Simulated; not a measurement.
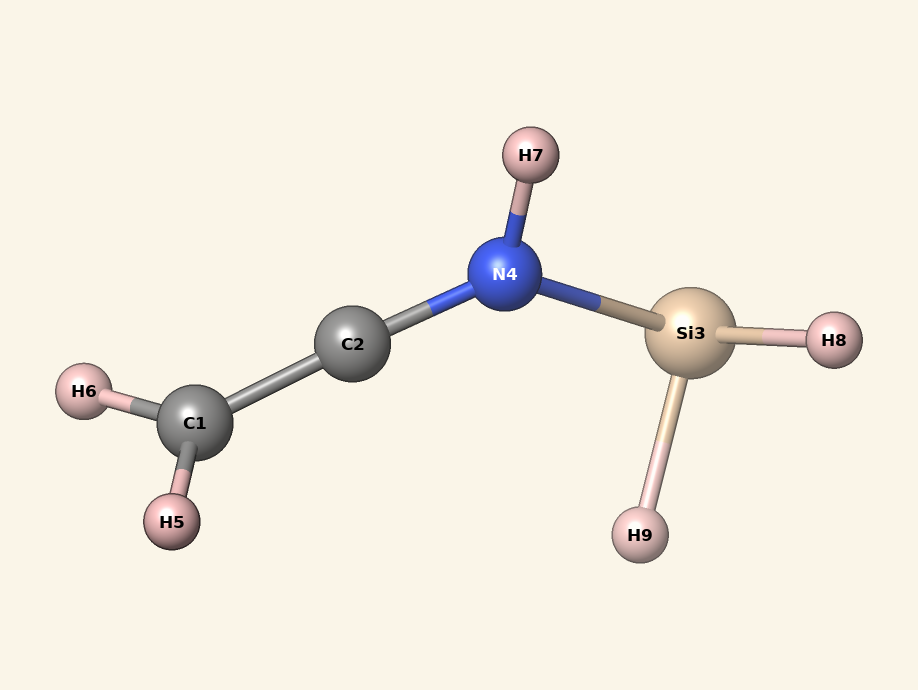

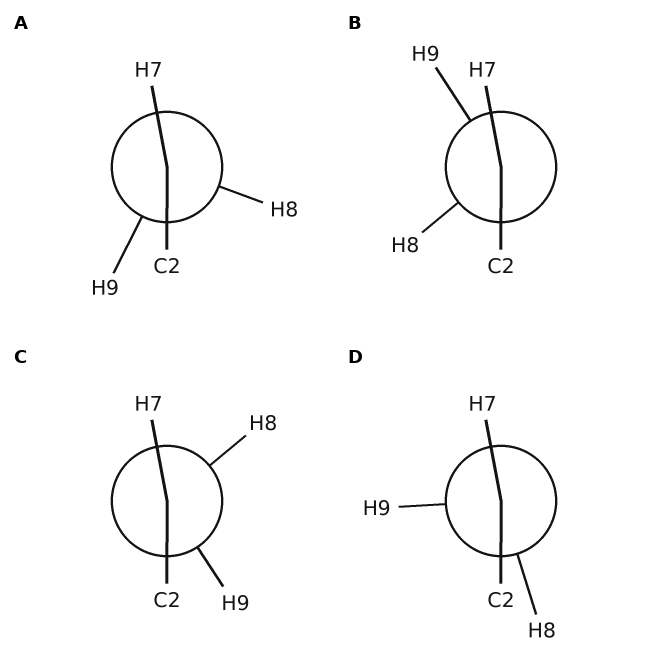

Distant atoms are faded towards the background colour. Bonds that would overlap in a projection are set slightly apart. Computed geometry: PBE0-D4/def2-TZVP optimisation. No frequency run is at hand to confirm it as a minimum.

**Which Newman projection shows the view along N4–Si3, with N4 in front?**

C. The torsion angle C2–N4–Si3–H8 is −130°, anticlinal.

Timing: the PBE0-D4/def2-TZVP run behind this (9 atoms in its input) took 32 s (wall time) on 2 threads of Intel Xeon 6975P-C. The host was shared, and the program was a development build.
